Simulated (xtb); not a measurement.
# Run report: CH₇B₃ (charge −1), geometry relaxation (part 1 of 5)

- system: CH₇B₃, charge −1, multiplicity 2
- method: GFN1-xTB, ALPB solvent dioxane (xtb 6.7.1)

The geometry is that of the parent species in another charge or spin state. The geometry comes from this level: RDKit embedding + MMFF94.

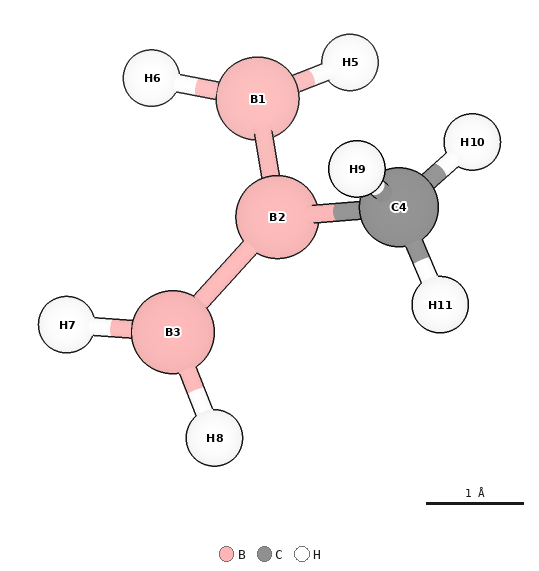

*The structure as given in the input (ball-and-stick view, seen at a tilt; atoms are numbered from 1 in the order of the input).*

### Key numbers

- outcome: converged
- electrons treated: 21
- total energy: −10.304515 hartree
- dispersion energy: −0.002858 hartree
- solvation energy: −0.058973 hartree
- basis functions: 30
- zero-point energy: 0.077681 hartree
- wavenumbers, lowest and highest: 31 and 3015 cm⁻¹
- hardware: 1 thread of Arm Neoverse V1, 24 GiB of memory available, shared host
- wall time: 0.67 s
- peak memory: 0.11 GiB

### Input
```python
import subprocess
from rdkit import Chem
from rdkit.Chem import AllChem

m = Chem.AddHs(Chem.MolFromSmiles("BB(B)C"))
AllChem.EmbedMolecule(m, randomSeed=913)
AllChem.MMFFOptimizeMolecule(m)
Chem.MolToXYZFile(m, "conf.xyz")
run = subprocess.run(["xtb", "conf.xyz", "--wbo", "--alpb", "dioxane", "-c", "-1", "-u", "1", "--ohess", "extreme", "--gfn", "1"], capture_output=True, text=True)
print(run.stdout)
```

### File conf.xyz
```
11

B      1.685141   -0.136614    0.272707
B      0.083982    0.107875   -0.015824
B     -0.644845    1.572774   -0.135549
C     -0.856508   -1.179559    0.032611
H      2.208145   -1.057076   -0.273153
H      2.285981    0.770103    0.719397
H     -0.072935    2.553265    0.187515
H     -1.489056    1.694545   -0.967231
H     -1.309073   -1.133486    1.055290
H     -0.257506   -2.097763   -0.122749
H     -1.633326   -1.094064   -0.753013
```

Run as:
```bash
python run_xtb.py
```

### Log
```
* xtb version 6.7.1
   ID    Z sym.   atoms
    1    5 B      1-3
    2    6 C      4
    3    1 H      5-11

           -------------------------------------------------
          |                Calculation Setup                |
           -------------------------------------------------

          program call               : xtb conf.xyz --wbo --alpb dioxane -c -1 -u 1 --ohess extreme --gfn 1
          coordinate file            : conf.xyz
          omp threads                :                     1

           -------------------------------------------------
          |                 G F N 1 - x T B                 |
           -------------------------------------------------

      * Hamiltonian:
        H0-scaling (s, p, d)           1.850000    2.250000    2.000000
        zeta-weighting                 0.000000
      * Dispersion:
        s8                             2.400000
        a1                             0.630000
        a2                             5.000000
        s9                             0.000000
      * Repulsion:
        kExp                           1.500000
        rExp                           1.000000
      * Coulomb:
        alpha                          2.000000
        third order                    atomic
        anisotropic                    false
      * Halogen bond correction:
        rad-scale                      1.300000
        damping                        0.440000

      * Solvation model:               ALPB
        Solvent                        dioxane
        Parameter file                 internal GFN1-xTB/ALPB
        Dielectric constant                2.2099E+00
        Reference state                gsolv [1 M gas/solution]
        Free energy shift                  2.6303E-03 Eh       1.6505E+00 kcal/mol
        Temperature                        2.9815E+02 K
        Density                            1.0300E+00 kg/L
        Solvent mass                       8.8110E+01 g/mol
        Interaction kernel             P16
        Born radius scaling (c1)           1.0935E+00
        Born radii integrator          GBOBC
        Born offset                        0.0000E+00 a0       0.0000E+00 AA
        H-bond correction              true
        Ion screening                  false
        Surface tension                    1.0000E-05 Eh       1.5569E+01 dyn/cm
        Grid points                               230 per atom

          ...................................................
          :                      SETUP                      :
          :.................................................:
          :  # basis functions                  30          :
          :  # atomic orbitals                  30          :
          :  # shells                           22          :
          :  # electrons                        21          :
          :  # halogen bonds                     0          :
          :  max. iterations                   250          :
          :  Hamiltonian                  GFN1-xTB          :
          :  restarted?                      false          :
          :  GBSA solvation                   true          :
          :  PC potential                    false          :
          :  electronic temp.          300.0000000     K    :
          :  accuracy                    1.0000000          :
          :  -> integral cutoff          0.2500000E+02      :
          :  -> integral neglect         0.1000000E-07      :
          :  -> SCF convergence          0.1000000E-05 Eh   :
          :  -> wf. convergence          0.2000000E-04 e    :
          :  Broyden damping             0.4000000          :
          :  net charge                         -1          :
          :  unpaired electrons                  1          :
          ...................................................

 iter      E             dE          RMSdq      gap      omega  full diag
   1    -10.4114920 -0.104115E+02  0.894E+00    1.62       0.0  T
   2    -10.4225391 -0.110471E-01  0.539E+00    1.82       1.0  T
   3    -10.4230102 -0.471167E-03  0.438E-01    1.98       1.0  T
   4    -10.4236761 -0.665890E-03  0.337E-02    1.90       1.0  T
   5    -10.4236792 -0.302762E-05  0.107E-02    1.90       2.8  T
   6    -10.4236794 -0.258838E-06  0.410E-03    1.90       7.4  T
   7    -10.4236794 -0.303521E-07  0.722E-04    1.90      41.8  T
   8    -10.4236795 -0.143323E-08  0.550E-05    1.90     547.9  T
   9    -10.4236795 -0.101252E-11  0.222E-05    1.90    1359.1  T

   *** convergence criteria satisfied after 9 iterations ***

         #    Occupation            Energy/Eh            Energy/eV
      -------------------------------------------------------------
         1        2.0000           -0.5183600             -14.1053
       ...           ...                  ...                  ...
         5        2.0000           -0.4133436             -11.2477
         6        2.0000           -0.4032866             -10.9740
         7        2.0000           -0.3623082              -9.8589
         8        2.0000           -0.3470033              -9.4424
         9        2.0000           -0.3110744              -8.4648
        10        2.0000           -0.2870611              -7.8113
        11        1.0000           -0.2277933              -6.1986 (HOMO)
        12                         -0.1579158              -4.2971 (LUMO)
        13                         -0.0560113              -1.5241
        14                         -0.0259024              -0.7048
        15                          0.0190766               0.5191
        16                          0.0252848               0.6880
       ...                                ...                  ...
        30                          0.6640090              18.0686
      -------------------------------------------------------------
                  HL-Gap            0.0698775 Eh            1.9015 eV
             Fermi-level           -0.2251409 Eh           -6.1264 eV

 SCC (total)                   0 d,  0 h,  0 min,  0.006 sec
 SCC setup                      ...        0 min,  0.000 sec (  4.270%)
 Dispersion                     ...        0 min,  0.000 sec (  0.403%)
 classical contributions        ...        0 min,  0.000 sec (  0.142%)
 integral evaluation            ...        0 min,  0.001 sec ( 20.691%)
 iterations                     ...        0 min,  0.002 sec ( 29.671%)
 molecular gradient             ...        0 min,  0.003 sec ( 41.340%)
 printout                       ...        0 min,  0.000 sec (  3.238%)

         :::::::::::::::::::::::::::::::::::::::::::::::::::::
         ::                     SUMMARY                     ::
         :::::::::::::::::::::::::::::::::::::::::::::::::::::
         :: total energy             -10.290045938832 Eh    ::
         :: w/o Gsasa/hb/shift       -10.283367621875 Eh    ::
         :: gradient norm              0.063679425022 Eh/a0 ::
         :: HOMO-LUMO gap              1.901464467031 eV    ::
         ::.................................................::
         :: SCC energy               -10.423679451324 Eh    ::
         :: -> electrostatic           0.107456644618 Eh    ::
         :: -> Gsolv                  -0.059239094456 Eh    ::
         ::    -> Gelec               -0.052560777500 Eh    ::
         ::    -> Gsasa               -0.009291560496 Eh    ::
         ::    -> Ghb                 -0.000017055918 Eh    ::
         ::    -> Gshift               0.002630299458 Eh    ::
         :: repulsion energy           0.136538046786 Eh    ::
         :: dispersion energy         -0.002904534293 Eh    ::
         :: halogen bond corr.         0.000000000000 Eh    ::
         :: add. restraining           0.000000000000 Eh    ::
         :: total charge              -1.000000000000 e     ::
         :::::::::::::::::::::::::::::::::::::::::::::::::::::

      -----------------------------------------------------------
     |                   =====================                   |
     |                        A N C O P T                        |
     |                   =====================                   |
     |               Approximate Normal Coordinate               |
     |                Rational Function Optimizer                |
      -----------------------------------------------------------

          ...................................................
          :                      SETUP                      :
          :.................................................:
          :   optimization level           extreme          :
          :   max. optcycles                   220          :
          :   ANC micro-cycles                  20          :
          :   degrees of freedom                27          :
          :.................................................:
          :   RF solver                   davidson          :
          :   write xtbopt.log                true          :
          :   linear?                        false          :
          :   energy convergence         0.5000000E-07 Eh   :
          :   grad. convergence          0.5000000E-04 Eh/α :
          :   maximum RF displ.          1.0000000          :
          :   Hlow (freq-cutoff)         0.1000000E-01      :
          :   Hmax (freq-cutoff)         5.0000000          :
          :   S6 in model hess.         20.0000000          :
          ...................................................

generating ANC from exact Hessian ...
Using Lindh-Hessian (1995)
 Shifting diagonal of input Hessian by    8.9509429333720237E-003
 Lowest  eigenvalues of input Hessian
    0.000000    0.000000    0.000000    0.000000    0.000000    0.000000
    0.010000    0.010258    0.012039    0.012500    0.013637    0.015060
    0.023311    0.030074    0.036809    0.041376    0.046564    0.047418
 Highest eigenvalues
    0.806780    0.841982    0.870720    0.926920    1.036829    1.056032

........................................................................
.............................. CYCLE    1 ..............................
........................................................................

 iter      E             dE          RMSdq      gap      omega  full diag
   1    -10.4236795 -0.104237E+02  0.781E-06    1.90       0.0  T
   2    -10.4236795 -0.941469E-13  0.316E-06    1.90    9528.2  T
   3    -10.4236795 -0.532907E-14  0.391E-07    1.90   77158.9  T
     SCC iter.                  ...        0 min,  0.001 sec
     gradient                   ...        0 min,  0.002 sec
 * total energy  :   -10.2900459 Eh     change       -0.2753353E-12 Eh
   gradient norm :     0.0636794 Eh/α   predicted     0.0000000E+00 (-100.00%)
   displ. norm   :     0.6144817 α      lambda       -0.2676537E-01
   maximum displ.:     0.5538842 α      in ANC's #8, #10, #18, ...

........................................................................
.............................. CYCLE    2 ..............................
........................................................................

 iter      E             dE          RMSdq      gap      omega  full diag
   1    -10.4295231 -0.104295E+02  0.192E-01    2.03       0.0  T
   2    -10.4295421 -0.190072E-04  0.104E-01    2.03       1.0  T
   3    -10.4295450 -0.289452E-05  0.143E-02    2.03       2.1  T
   4    -10.4295451 -0.852342E-07  0.495E-03    2.03       6.1  T
   5    -10.4295451 -0.106185E-07  0.763E-04    2.03      39.5  T
   6    -10.4295451 -0.781482E-09  0.869E-05    2.03     347.0  T
   7    -10.4295451 -0.260165E-10  0.195E-05    2.03    1547.3  T
     SCC iter.                  ...        0 min,  0.001 sec
     gradient                   ...        0 min,  0.002 sec
 * total energy  :   -10.3006135 Eh     change       -0.1056755E-01 Eh
   gradient norm :     0.0313902 Eh/α   predicted    -0.1843583E-01 (  74.46%)
   displ. norm   :     0.3184550 α      lambda       -0.7252759E-02
   maximum displ.:     0.1986553 α      in ANC's #11, #4, #13, ...

........................................................................
.............................. CYCLE    3 ..............................
........................................................................

 iter      E             dE          RMSdq      gap      omega  full diag
   1    -10.4393896 -0.104394E+02  0.410E-02    2.15       0.0  T
   2    -10.4393972 -0.763438E-05  0.191E-02    2.15       1.6  T
   3    -10.4393980 -0.827112E-06  0.796E-03    2.15       3.8  T
   4    -10.4393981 -0.154523E-07  0.178E-03    2.15      17.0  T
   5    -10.4393981 -0.155820E-09  0.308E-04    2.15      97.8  T
   6    -10.4393981 -0.180066E-09  0.380E-05    2.15     794.2  T
   7    -10.4393981 -0.431122E-11  0.316E-06    2.15    9535.0  T
     SCC iter.                  ...        0 min,  0.001 sec
     gradient                   ...        0 min,  0.002 sec
 * total energy  :   -10.3033879 Eh     change       -0.2774375E-02 Eh
   gradient norm :     0.0123017 Eh/α   predicted    -0.3994142E-02 (  43.97%)
   displ. norm   :     0.1681667 α      lambda       -0.9830820E-03
   maximum displ.:     0.1072261 α      in ANC's #2, #7, #4, ...

........................................................................
.............................. CYCLE    4 ..............................
........................................................................

 iter      E             dE          RMSdq      gap      omega  full diag
   1    -10.4372151 -0.104372E+02  0.244E-02    2.15       0.0  T
   2    -10.4372158 -0.668974E-06  0.128E-02    2.15       2.4  T
   3    -10.4372159 -0.133744E-06  0.224E-03    2.15      13.5  T
   4    -10.4372159 -0.407717E-08  0.459E-04    2.15      65.7  T
   5    -10.4372159 -0.610214E-10  0.539E-05    2.15     559.7  T
   6    -10.4372159 -0.655653E-11  0.983E-06    2.15    3066.6  T
     SCC iter.                  ...        0 min,  0.001 sec
     gradient                   ...        0 min,  0.002 sec
 * total energy  :   -10.3038154 Eh     change       -0.4275230E-03 Eh
   gradient norm :     0.0082446 Eh/α   predicted    -0.5054407E-03 (  18.23%)
   displ. norm   :     0.1916465 α      lambda       -0.7173598E-03
   maximum displ.:     0.1288935 α      in ANC's #2, #7, #4, ...

........................................................................
.............................. CYCLE    5 ..............................
........................................................................

 iter      E             dE          RMSdq      gap      omega  full diag
   1    -10.4338856 -0.104339E+02  0.418E-02    2.16       0.0  T
   2    -10.4338868 -0.117740E-05  0.194E-02    2.16       1.6  T
   3    -10.4338870 -0.159975E-06  0.424E-03    2.16       7.1  T
   4    -10.4338870 -0.140039E-09  0.101E-03    2.16      29.8  T
   5    -10.4338870 -0.151755E-08  0.107E-04    2.16     282.6  T
   6    -10.4338870 -0.199591E-10  0.130E-05    2.16    2313.7  T
     SCC iter.                  ...        0 min,  0.001 sec
     gradient                   ...        0 min,  0.002 sec
 * total energy  :   -10.3038515 Eh     change       -0.3611724E-04 Eh
   gradient norm :     0.0103379 Eh/α   predicted    -0.3718548E-03 ( 929.58%)
   displ. norm   :     0.0658120 α      lambda       -0.4792029E-03
   maximum displ.:     0.0394189 α      in ANC's #7, #11, #18, ...

........................................................................
.............................. CYCLE    6 ..............................
........................................................................
```
